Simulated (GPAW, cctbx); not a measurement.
# What bonds do to a routine refinement of CO₂

CO₂ in the tetragonal space group P4₂/mnm; a = 5.540 Å and c = 2.144 Å. X-ray intensities were simulated from a PBE density from GPAW (a 550 eV cutoff and 4 × 4 × 9 k-points), with known thermal motion and noise (60,000 counts for the strongest reflection, and 1.5 % on top), and then refined in cctbx with spherical atoms, as is usual. The goodness of fit tells how far the misfit exceeds the noise, for three ranges of the data; d is the spacing of the reflecting planes.

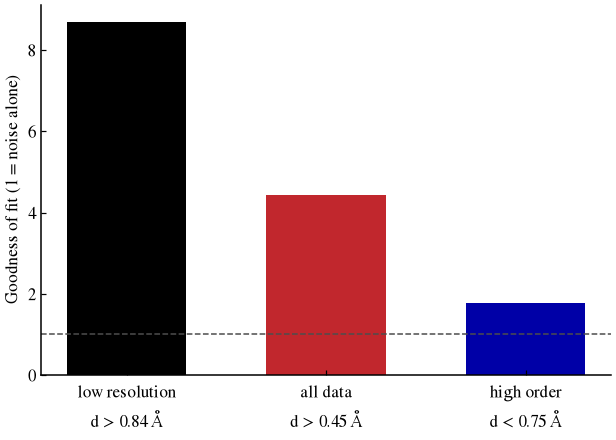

With the low-resolution data alone the goodness of fit is 8.7, with the high-order data 1.8. The misfit shrinks towards high angles but doesn't vanish. In all three fits the displacement parameters stay within 5 % or three standard uncertainties of the true ones.

The run says nothing on whether this crystal structure is the stable one.

Measured cost of the runs behind these results (CO2), on shared hosts:

| program | run | level | atoms | k-mesh | cutoff | hardware | runs | wall time |
| --- | --- | --- | --- | --- | --- | --- | --- | --- |
| GPAW | SCF and density | PBE | 6 | 9×4×4 | 550 eV | 4 MPI ranks of AMD EPYC 7B13 (Zen 3) | 1 | 9.2 s |
| cctbx | simulated reflections | – | – | – | – | 1 thread of AMD EPYC 7B13 (Zen 3) | 1 | 0.28 s |
| cctbx | refinement | – | – | – | – | 1 thread of AMD EPYC 7B13 (Zen 3) | 3 | 0.37 to 0.4 s each |

Each time is that of one step. Some steps read the files of earlier runs, which need not all be listed here.
